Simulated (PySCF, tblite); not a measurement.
# C₇H₉N: deprotonation, part 2 of 4

tblite 0.8.0 and PySCF 2.14.0. Atoms count from 0. Earlier steps stand in the parts before.

### 9 Single point (C₇H₈N−, C[N-]c1ccccc1, multiplicity 1): wB97X-D3(BJ)/ma-def2-TZVP

Geometry: PBE0-D3(BJ)/ma-def2-SVP.

What the job is given:

```
{"job": {"kind": "sp", "xc": "wB97X", "basis": "ma-def2-TZVP", "d3": "d3bj", "grid": 2}, "charge": -1, "multiplicity": 1}
C      2.553829    -0.118270    -0.408139
N      1.628842     0.426245     0.523150
C      0.343867     0.206147     0.278989
C     -0.203370    -0.531547    -0.836899
C     -1.574879    -0.707657    -1.003616
C     -2.508469    -0.183037    -0.104108
C     -2.005768     0.543491     0.996089
C     -0.650720     0.731843     1.183727
H      3.589678     0.128082    -0.108091
H      2.511948    -1.234342    -0.501720
H      2.432243     0.261513    -1.455529
H      0.474286    -0.966950    -1.575188
H     -1.928351    -1.278663    -1.871995
H     -3.582706    -0.328923    -0.246999
H     -2.705962     0.971992     1.724061
H     -0.278415     1.298611     2.042895
```

Standard output:

```text
coarse grid: 13624 points
cycle   1  E = -326.5164098328  dE =  1.528e+00  |g| = 5.458e-01  |ddm| = 4.159e+00
cycle   2  E = -326.5308993437  dE = -1.449e-02  |g| = 5.854e-01  |ddm| = 5.110e+00
cycle   3  E = -326.6047443479  dE = -7.385e-02  |g| = 8.158e-02  |ddm| = 4.062e+00
cycle   4  E = -326.6062072878  dE = -1.463e-03  |g| = 4.335e-02  |ddm| = 2.478e-01
cycle   5  E = -326.6067201248  dE = -5.128e-04  |g| = 5.413e-03  |ddm| = 1.324e-01
cycle   6  E = -326.6067455051  dE = -2.538e-05  |g| = 2.660e-03  |ddm| = 3.413e-02
cycle   7  E = -326.6067511106  dE = -5.606e-06  |g| = 1.470e-03  |ddm| = 1.311e-02
final grid: 132424 points
cycle   8  E = -326.5812466478  dE = -5.828e-05  |g| = 3.125e-03  |ddm| = 1.611e-01
cycle   9  E = -326.5812485146  dE = -1.867e-06  |g| = 2.161e-03  |ddm| = 1.761e-02
cycle  10  E = -326.5812495735  dE = -1.059e-06  |g| = 4.752e-04  |ddm| = 3.020e-03
cycle  11  E = -326.5812496594  dE = -8.589e-08  |g| = 3.399e-04  |ddm| = 2.244e-03
cycle  12  E = -326.5812496944  dE = -3.503e-08  |g| = 7.304e-05  |ddm| = 9.062e-04
cycle  13  E = -326.5812497033  dE = -8.892e-09  |g| = 4.064e-05  |ddm| = 7.033e-04
converged SCF energy = -326.5812497033
```

It took 51 s on 1 thread of Intel Xeon Platinum 8488C, shared host; peak memory 1.5 GiB.

### 10 Optimising the geometry with GFN2-xTB

This step treats C₇H₈N−, `[CH2-]Nc1ccccc1`.

What the job is given:

```
{"job": {"kind": "relax", "xc": "GFN2-xTB", "basis": "xTB"}, "charge": -1, "multiplicity": 1}
C      2.639000    -0.139700    -0.400600
N      1.595400     0.481100     0.389900
C      0.280700     0.222700     0.242600
C     -0.227200    -0.482300    -0.882300
C     -1.598000    -0.707400    -1.007700
C     -2.521000    -0.207100    -0.103900
C     -2.029100     0.519400     0.992300
C     -0.657300     0.739700     1.176300
H      2.603000    -1.247300    -0.371400
H      2.528300     0.177700    -1.444300
H      1.874800     0.823000     1.310000
H      0.458100    -0.910800    -1.601000
H     -1.958800    -1.268900    -1.867500
H     -3.573400    -0.375600    -0.233400
H     -2.735600     0.931100     1.743000
H     -0.315100     1.302600     2.053800
```

Standard output:

```text
step      E/eV     max force
  0    -600.56199    1.411
  1    -600.63632    1.112
  2    -600.69327    0.449
  3    -600.70951    0.305
  4    -600.71695    0.197
  5    -600.72009    0.143
  6    -600.72202    0.106
  7    -600.72346    0.136
  8    -600.72511    0.160
  9    -600.72686    0.144
 10    -600.72855    0.128
 11    -600.72995    0.092
 12    -600.73107    0.093
 13    -600.73201    0.089
 14    -600.73293    0.088
 15    -600.73382    0.076
 16    -600.73474    0.096
 17    -600.73587    0.115
 18    -600.73754    0.134
 19    -600.74018    0.162
 20    -600.74444    0.223
 21    -600.75152    0.276
 22    -600.76576    0.337
 23    -600.78017    0.342
 24    -600.80381    0.413
 25    -600.81759    0.665
 26    -600.81778    0.660
 27    -600.85629    0.338
 28    -600.86955    0.216
 29    -600.88546    0.359
 30    -600.89232    0.179
 31    -600.89796    0.155
 32    -600.90161    0.138
 33    -600.90476    0.122
 34    -600.90859    0.108
 35    -600.91137    0.125
 36    -600.91411    0.110
 37    -600.91671    0.143
 38    -600.91928    0.142
 39    -600.92151    0.162
 40    -600.92408    0.140
 41    -600.92747    0.136
 42    -600.93165    0.152
 43    -600.93390    0.130
 44    -600.93568    0.106
 45    -600.93749    0.110
 46    -600.93963    0.096
 47    -600.94127    0.139
 48    -600.94285    0.114
 49    -600.94475    0.112
 50    -600.94739    0.117
 51    -600.94985    0.102
 52    -600.95148    0.105
 53    -600.95271    0.116
 54    -600.95476    0.105
 55    -600.95793    0.131
 56    -600.96105    0.108
 57    -600.96302    0.108
 58    -600.96441    0.093
 59    -600.96577    0.103
 60    -600.96763    0.098
 61    -600.96933    0.099
 62    -600.97062    0.110
 63    -600.97272    0.110
 64    -600.97478    0.084
 65    -600.97606    0.067
 66    -600.97596    0.118
 67    -600.97695    0.078
 68    -600.97735    0.071
 69    -600.97894    0.078
 70    -600.97969    0.076
 71    -600.98044    0.069
 72    -600.98083    0.063
 73    -600.98150    0.049
 74    -600.98196    0.039
 75    -600.98248    0.036
 76    -600.98278    0.039
 77    -600.98301    0.031
 78    -600.98315    0.024
 79    -600.98327    0.022
 80    -600.98340    0.027
 81    -600.98351    0.032
 82    -600.98359    0.026
 83    -600.98364    0.017
 84    -600.98369    0.021
 85    -600.98377    0.025
 86    -600.98390    0.030
 87    -600.98403    0.033
 88    -600.98413    0.022
 89    -600.98418    0.022
 90    -600.98421    0.017
 91    -600.98425    0.012
 92    -600.98428    0.009
```

Along the way: (not every step is listed)

```
step  energy from step 0 (eV)  largest force (eV/Å)
   0                   0.0000                1.4108
   1                  -0.0743                1.1115
   2                  -0.1313                0.4490
   3                  -0.1475                0.3050
   4                  -0.1550                0.1972
   5                  -0.1581                0.1433
   6                  -0.1600                0.1059
   7                  -0.1615                0.1364
   8                  -0.1631                0.1604
  15                  -0.1718                0.0762
  22                  -0.2038                0.3371
  29                  -0.3235                0.3589
  36                  -0.3521                0.1096
  43                  -0.3719                0.1301
  50                  -0.3854                0.1172
  57                  -0.4010                0.1083
  64                  -0.4128                0.0844
  71                  -0.4185                0.0690
  78                  -0.4212                0.0238
  85                  -0.4218                0.0245
  87                  -0.4220                0.0327
  88                  -0.4221                0.0218
  89                  -0.4222                0.0220
  90                  -0.4222                0.0166
  91                  -0.4223                0.0120
  92                  -0.4223                0.0091
```

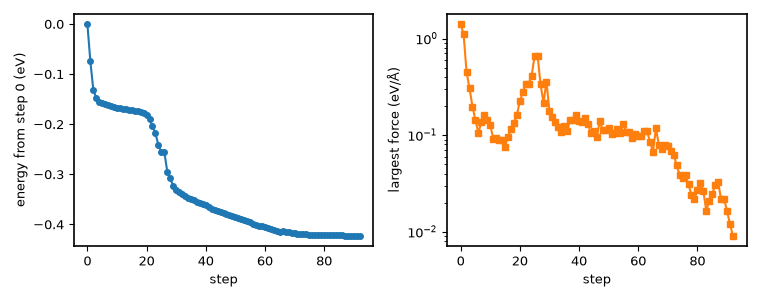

Energy and largest force along the relaxation.

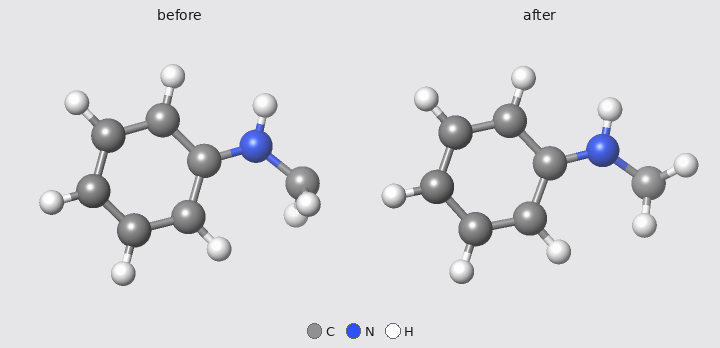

The geometry before (left) and after (right).

Distances of close pairs at the start and the end, largest changes first:

```
  bond  before (Å)  after (Å)  change (Å)
 C6–C7       1.402      1.368      -0.034
 C3–C4       1.395      1.367      -0.028
C6–H14       1.110      1.088      -0.022
 C4–C5       1.385      1.399      +0.013
 N1–C2       1.348      1.335      -0.013
 C0–N1       1.449      1.437      -0.012
C5–H13       1.074      1.083      +0.010
C7–H15       1.097      1.088      -0.010
```

The end geometry stands in the next job.

### 11 Vibrational analysis with GFN2-xTB

What the job is given:

```
{"job": {"kind": "ir", "xc": "GFN2-xTB", "basis": "xTB"}, "charge": -1, "multiplicity": 1}
C      2.649545     0.057358    -0.558056
N      1.551846     0.242651     0.351031
C      0.233689     0.129683     0.174402
C     -0.364140    -0.507375    -0.954045
C     -1.721855    -0.625577    -1.063163
C     -2.586632    -0.121717    -0.085995
C     -2.023791     0.513711     1.023934
C     -0.668559     0.639900     1.158002
H      3.515693    -0.280980     0.051200
H      2.412143    -0.757913    -1.260547
H      1.816139     0.767165     1.176130
H      0.280312    -0.903154    -1.725514
H     -2.143159    -1.122822    -1.933693
H     -3.660711    -0.218392    -0.187582
H     -2.676647     0.912879     1.796953
H     -0.250116     1.132572     2.032836
```

Standard output:

```text
mode    cm-1     km/mol
  1     120.3      8.67
  2     180.2      8.90
  3     226.0      5.98
  4     243.9      0.75
  5     380.4      0.46
  6     401.2      0.84
  7     431.7      9.82
  8     522.6      4.82
  9     585.7      1.60
 10     597.5     16.30
 11     626.8     89.38
 12     685.3      3.83
 13     739.3      3.06
 14     794.5      4.36
 15     804.0      0.25
 16     884.4      0.29
 17     893.0      6.28
 18     907.6   1003.40
 19     958.7     77.08
 20    1061.2      2.99
 21    1089.1     20.48
 22    1114.4      1.83
 23    1159.0     16.75
 24    1181.8     16.79
 25    1210.1      0.72
 26    1270.8      4.59
 27    1333.3      0.34
 28    1384.7      9.50
 29    1422.1     56.93
 30    1445.1     18.88
 31    1495.5     26.01
 32    1506.3    131.96
 33    1547.6     22.54
 34    1665.0    260.53
 35    2687.1    955.53
 36    2807.5    322.37
 37    2961.7     58.64
 38    2975.7    201.54
 39    2982.3    229.86
 40    3023.1    261.66
 41    3069.1     69.05
 42    3371.0     25.99
ZPE 327.457  H(298)-E 349.659  G(298)-E 245.333 kJ/mol  S 349.91 J/(mol K)
```

The strongest bands and the atoms that carry them (share of the mass-weighted mode):

```
cm⁻¹  km/mol                               atoms
 908  1003.4           C0 27 %, H9 22 %, H8 21 %
1506   132.0                    H8 35 %, H9 31 %
1665   260.5  C2 23 %, C3 17 %, C7 16 %, C6 14 %
2687   955.5                             H8 93 %
2808   322.4                             H9 93 %
2976   201.5                            H12 86 %
2982   229.9                  H15 44 %, H14 40 %
3023   261.7                            H13 80 %
```

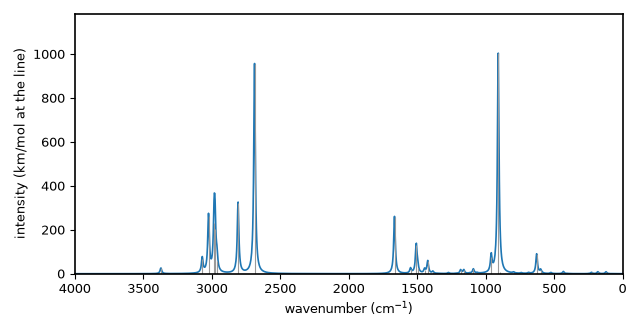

The infrared spectrum from these modes, unscaled. Lines are broadened to a width of 14 cm⁻¹ (Lorentzian).

### 12 Relaxing the molecule at PBE0-D3(BJ)/ma-def2-SVP

This step treats C₇H₈N−, `[CH2-]Nc1ccccc1`.

The job, as its differences from that of step 11:

```diff
@@ -1,2 +1,2 @@
-{"job": {"kind": "ir", "xc": "GFN2-xTB", "basis": "xTB"}, "charge": -1, "multiplicity": 1}
+{"job": {"xc": "PBE0", "basis": "ma-def2-SVP", "d3": "d3bj", "grid": 1, "kind": "geom"}, "charge": -1, "multiplicity": 1}
 C      2.649545     0.057358    -0.558056
```

Standard output:

```text
step   0  E = -325.66028785  max force = 0.018123
step   1  E = -325.66207211  max force = 0.003267
step   2  E = -325.66207092  max force = 0.003981
step   3  E = -325.66219009  max force = 0.000358
step   4  E = -325.66219845  max force = 0.000174
optimisation converged
```

Run time: 71 s. Hardware: 1 thread of Intel Xeon Platinum 8488C, shared host; peak memory 1 GiB.

The steps of the relaxation:

```
step  energy from step 0 (eV)  largest force component (eV/Å)
   0                   0.0000                          0.9319
   1                  -0.0486                          0.1680
   2                  -0.0485                          0.2047
   3                  -0.0518                          0.0184
   4                  -0.0520                          0.0089
```

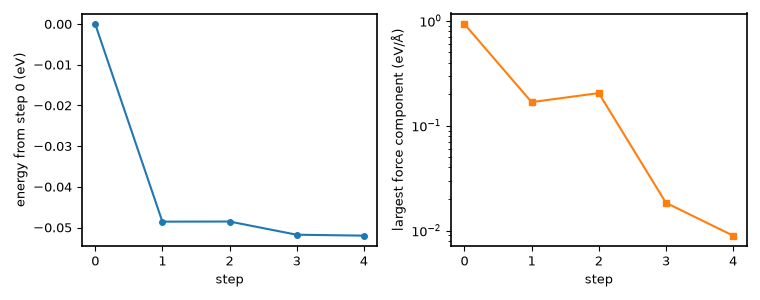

Energy and force, step by step.

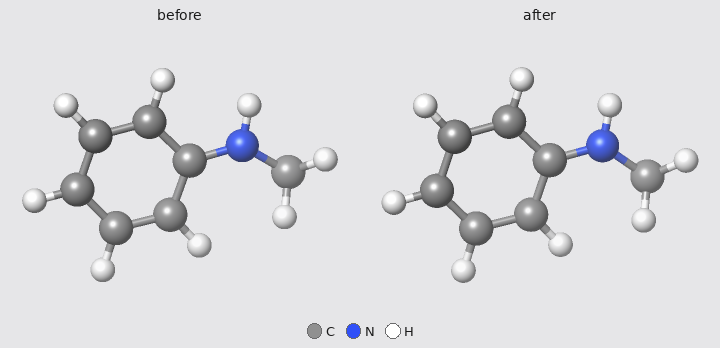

The geometry before (left) and after (right).

Close pairs (by a distance rule), those that changed most:

```
  bond  before (Å)  after (Å)  change (Å)
 C3–C4       1.367      1.389      +0.022
 C6–C7       1.368      1.383      +0.015
 C5–C6       1.397      1.411      +0.013
C3–H11       1.080      1.090      +0.010
C5–H13       1.083      1.093      +0.010
C4–H12       1.087      1.096      +0.009
C7–H15       1.088      1.097      +0.009
C6–H14       1.088      1.096      +0.008
```

The final coordinates are the input of the step that follows.

```
                         at the end point                value
  point group (found at 0.08 Å tolerance)                   C1
rotational constants (GHz, main isotopes)  5.099, 1.536, 1.183
```

### 13 Single point (C₇H₈N−, [CH2-]Nc1ccccc1, multiplicity 1): wB97X-D3(BJ)/ma-def2-TZVP

Geometry: PBE0-D3(BJ)/ma-def2-SVP.

What the job is given:

```
{"job": {"kind": "sp", "xc": "wB97X", "basis": "ma-def2-TZVP", "d3": "d3bj", "grid": 2}, "charge": -1, "multiplicity": 1}
C      2.613979    -0.035222    -0.590537
N      1.565164     0.264135     0.349570
C      0.241167     0.148327     0.197247
C     -0.336725    -0.480399    -0.954326
C     -1.715155    -0.609575    -1.067389
C     -2.597705    -0.135221    -0.087206
C     -2.038798     0.508361     1.036738
C     -0.670835     0.653582     1.177101
H      3.541408    -0.223763    -0.018331
H      2.363990    -0.948129    -1.159430
H      1.847480     0.829183     1.139754
H      0.322315    -0.836879    -1.746143
H     -2.120429    -1.095225    -1.962909
H     -3.679307    -0.247965    -0.194510
H     -2.695682     0.906183     1.818515
H     -0.264753     1.157863     2.062062
```

Standard output:

```text
coarse grid: 13624 points
cycle   1  E = -326.4688078906  dE =  1.639e+00  |g| = 4.731e-01  |ddm| = 4.658e+00
cycle   2  E = -326.5080264655  dE = -3.922e-02  |g| = 4.012e-01  |ddm| = 1.057e+01
cycle   3  E = -326.5476494199  dE = -3.962e-02  |g| = 6.145e-02  |ddm| = 5.563e+00
cycle   4  E = -326.5487003695  dE = -1.051e-03  |g| = 4.237e-02  |ddm| = 7.063e-01
cycle   5  E = -326.5492042206  dE = -5.039e-04  |g| = 8.231e-03  |ddm| = 2.546e-01
cycle   6  E = -326.5492619304  dE = -5.771e-05  |g| = 4.286e-03  |ddm| = 3.582e-01
cycle   7  E = -326.5492809851  dE = -1.905e-05  |g| = 1.977e-03  |ddm| = 2.759e-01
cycle   8  E = -326.5492894330  dE = -8.448e-06  |g| = 8.105e-04  |ddm| = 3.023e-01
final grid: 132424 points
cycle   9  E = -326.5229329663  dE = -5.588e-05  |g| = 2.784e-03  |ddm| = 2.736e-01
cycle  10  E = -326.5229350012  dE = -2.035e-06  |g| = 1.854e-03  |ddm| = 9.062e-02
cycle  11  E = -326.5229359665  dE = -9.653e-07  |g| = 4.309e-04  |ddm| = 4.166e-02
cycle  12  E = -326.5229362037  dE = -2.372e-07  |g| = 2.509e-04  |ddm| = 4.405e-02
cycle  13  E = -326.5229362822  dE = -7.849e-08  |g| = 1.305e-04  |ddm| = 2.285e-02
cycle  14  E = -326.5229363534  dE = -7.124e-08  |g| = 5.477e-05  |ddm| = 3.897e-02
cycle  15  E = -326.5229363677  dE = -1.426e-08  |g| = 2.148e-05  |ddm| = 2.063e-02
cycle  16  E = -326.5229363690  dE = -1.280e-09  |g| = 1.257e-05  |ddm| = 5.892e-03
converged SCF energy = -326.5229363690
```

Wall time 49 s (1 thread of Intel Xeon Platinum 8488C, shared host); peak memory 1.5 GiB.

### 14 Single point (C7H8N radical): wB97X-D3(BJ)/ma-def2-TZVP

Geometry: PBE0-D3(BJ)/ma-def2-SVP, that of another charge or spin state.

The job, as its differences from that of step 13:

```diff
@@ -1,2 +1,2 @@
-{"job": {"kind": "sp", "xc": "wB97X", "basis": "ma-def2-TZVP", "d3": "d3bj", "grid": 2}, "charge": -1, "multiplicity": 1}
+{"job": {"kind": "sp", "xc": "wB97X", "basis": "ma-def2-TZVP", "d3": "d3bj", "grid": 2}, "charge": 0, "multiplicity": 2}
 C      2.613979    -0.035222    -0.590537
```

Standard output:

```text
final grid: 132424 points
cycle   1  E = -326.4819277173  dE = -2.557e-02  |g| = 2.169e-01  |ddm| = 3.370e+00
cycle   2  E = -326.4897961916  dE = -7.868e-03  |g| = 1.856e-01  |ddm| = 8.451e-01
cycle   3  E = -326.5074615490  dE = -1.767e-02  |g| = 2.654e-02  |ddm| = 5.149e-01
cycle   4  E = -326.5080466498  dE = -5.851e-04  |g| = 1.079e-02  |ddm| = 8.839e-02
cycle   5  E = -326.5084190036  dE = -3.724e-04  |g| = 5.862e-03  |ddm| = 1.009e-01
cycle   6  E = -326.5084813492  dE = -6.235e-05  |g| = 2.309e-03  |ddm| = 3.564e-02
cycle   7  E = -326.5084971494  dE = -1.580e-05  |g| = 1.191e-03  |ddm| = 1.973e-02
cycle   8  E = -326.5085007713  dE = -3.622e-06  |g| = 5.755e-04  |ddm| = 1.009e-02
cycle   9  E = -326.5085014659  dE = -6.945e-07  |g| = 2.502e-04  |ddm| = 4.278e-03
cycle  10  E = -326.5085015975  dE = -1.316e-07  |g| = 1.073e-04  |ddm| = 1.646e-03
cycle  11  E = -326.5085016351  dE = -3.762e-08  |g| = 5.770e-05  |ddm| = 9.558e-04
cycle  12  E = -326.5085016454  dE = -1.028e-08  |g| = 4.230e-05  |ddm| = 2.328e-04
cycle  13  E = -326.5085016531  dE = -7.736e-09  |g| = 2.761e-05  |ddm| = 1.807e-04
converged SCF energy = -326.5085016531
```

Wall time 84 s (1 thread of Intel Xeon Platinum 8488C, shared host); peak memory 1.7 GiB.

### 15 Relaxing the molecule with GFN2-xTB

This step treats C₇H₈N−, `CNc1[c-]cccc1`.

What the job is given:

```
{"job": {"kind": "relax", "xc": "GFN2-xTB", "basis": "xTB"}, "charge": -1, "multiplicity": 1}
C      2.639000    -0.139700    -0.400600
N      1.595400     0.481100     0.389900
C      0.280700     0.222700     0.242600
C     -0.227200    -0.482300    -0.882300
C     -1.598000    -0.707400    -1.007700
C     -2.521000    -0.207100    -0.103900
C     -2.029100     0.519400     0.992300
C     -0.657300     0.739700     1.176300
H      3.617900     0.182600    -0.038500
H      2.584600    -1.243200    -0.364900
H      2.530800     0.176400    -1.456400
H      1.873300     0.820300     1.316800
H     -1.958800    -1.268900    -1.867500
H     -3.573400    -0.375600    -0.233400
H     -2.735600     0.931100     1.743000
H     -0.315100     1.302600     2.053800
```

Standard output:

```text
step      E/eV     max force
  0    -600.14540    4.253
  1    -600.34197    1.401
  2    -600.39283    0.765
  3    -600.42477    0.330
  4    -600.43812    0.372
  5    -600.45250    0.316
  6    -600.46085    0.245
  7    -600.47057    0.246
  8    -600.47919    0.262
  9    -600.48740    0.264
 10    -600.49499    0.263
 11    -600.50167    0.176
 12    -600.50622    0.137
 13    -600.50866    0.104
 14    -600.51010    0.104
 15    -600.51138    0.090
 16    -600.51277    0.101
 17    -600.51423    0.112
 18    -600.51562    0.102
 19    -600.51685    0.106
 20    -600.51796    0.093
 21    -600.51898    0.093
 22    -600.52001    0.075
 23    -600.52100    0.078
 24    -600.52185    0.079
 25    -600.52260    0.072
 26    -600.52339    0.072
 27    -600.52439    0.093
 28    -600.52556    0.096
 29    -600.52665    0.092
 30    -600.52755    0.082
 31    -600.52834    0.088
 32    -600.52914    0.094
 33    -600.53000    0.096
 34    -600.53083    0.066
 35    -600.53148    0.058
 36    -600.53196    0.055
 37    -600.53240    0.056
 38    -600.53288    0.061
 39    -600.53345    0.058
 40    -600.53409    0.059
 41    -600.53475    0.069
 42    -600.53553    0.072
 43    -600.53663    0.110
 44    -600.53834    0.142
 45    -600.54046    0.135
 46    -600.54129    0.236
 47    -600.54211    0.215
 48    -600.54503    0.090
 49    -600.54638    0.084
 50    -600.55019    0.130
 51    -600.55175    0.119
 52    -600.55462    0.107
 53    -600.55639    0.117
 54    -600.55813    0.156
 55    -600.55920    0.194
 56    -600.56151    0.096
 57    -600.56308    0.083
 58    -600.56487    0.078
 59    -600.56613    0.080
 60    -600.56706    0.068
 61    -600.56765    0.066
 62    -600.56814    0.055
 63    -600.56874    0.056
 64    -600.56931    0.064
 65    -600.56981    0.067
 66    -600.57031    0.070
 67    -600.57097    0.069
 68    -600.57174    0.057
 69    -600.57241    0.065
 70    -600.57286    0.064
 71    -600.57315    0.046
 72    -600.57334    0.029
 73    -600.57344    0.027
 74    -600.57349    0.022
 75    -600.57355    0.018
 76    -600.57361    0.014
 77    -600.57365    0.013
 78    -600.57368    0.011
 79    -600.57370    0.009
```

Step by step: (not every step is listed)

```
step  energy from step 0 (eV)  largest force (eV/Å)
   0                   0.0000                4.2533
   1                  -0.1966                1.4013
   2                  -0.2474                0.7645
   3                  -0.2794                0.3303
   4                  -0.2927                0.3718
   5                  -0.3071                0.3160
   6                  -0.3155                0.2449
   7                  -0.3252                0.2462
   8                  -0.3338                0.2624
  14                  -0.3647                0.1038
  20                  -0.3726                0.0934
  26                  -0.3780                0.0715
  32                  -0.3837                0.0944
  38                  -0.3875                0.0612
  44                  -0.3929                0.1423
  50                  -0.4048                0.1300
  56                  -0.4161                0.0964
  62                  -0.4227                0.0547
  68                  -0.4263                0.0574
  74                  -0.4281                0.0220
  75                  -0.4281                0.0184
  76                  -0.4282                0.0142
  77                  -0.4283                0.0135
  78                  -0.4283                0.0107
  79                  -0.4283                0.0094
```

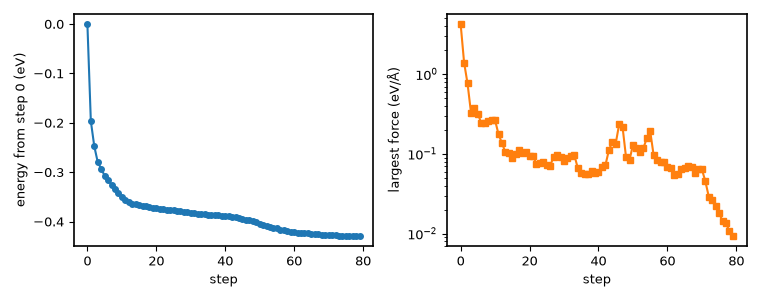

Energy and force, step by step.

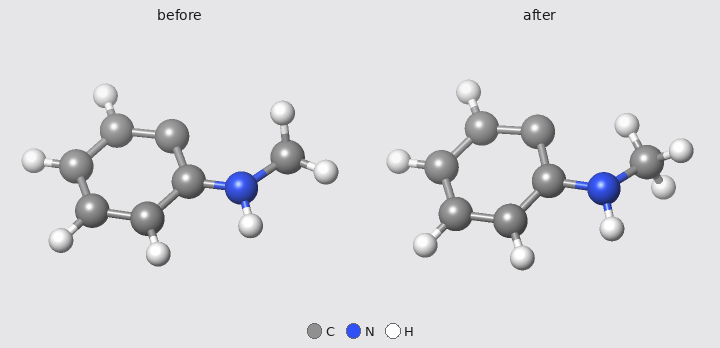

Before and after, at one scale.

Close pairs (by a distance rule), those that changed most:

```
  bond  before (Å)  after (Å)  change (Å)
 N1–C2       1.348      1.429      +0.081
 C2–C7       1.421      1.386      -0.035
 C5–C6       1.404      1.382      -0.022
C5–H13       1.074      1.094      +0.020
C6–H14       1.110      1.091      -0.019
 C6–C7       1.402      1.389      -0.012
C4–H12       1.088      1.099      +0.010
 C0–N1       1.449      1.439      -0.010
```

The final coordinates are the input of the step that follows.

[end of part 2 of 4]
